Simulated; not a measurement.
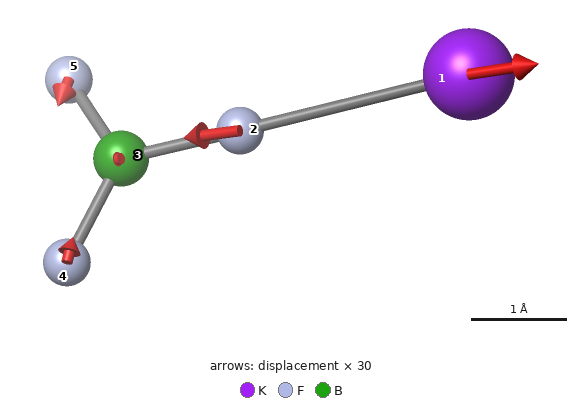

A relaxation of KBF$_{3}$ (charge +1). The starting structure is drawn; red arrows show the displacements, 30 times their true length. The two geometries are superimposed by the best rigid fit.

The picture is a ball-and-stick view, seen at a tilt.

Computed with RKS PBE0-D4/def2-TZVP. Settings: force threshold 0.005 eV/Å; at most 200 steps.

Describe the change and its energy.

The energy falls by 0.016 eV in 4 accepted moves (5 points after the start). The largest force component goes from 0.79 to 0.0027 eV/Å. The line search rejected the trial step at point 2 of the run. The atom that moves furthest after the best rigid fit is K1 (0.028 Å). Largest moves by element: K 0.028 Å, F 0.023 Å, B 0.004 Å. Some distances before and after: K1–F2 2.627 → 2.677 Å, F2–B3 1.366 → 1.346 Å, B3–F4 1.307 → 1.297 Å. Cost: 12 s on 4 threads of Arm Neoverse V2, with other jobs on the host.
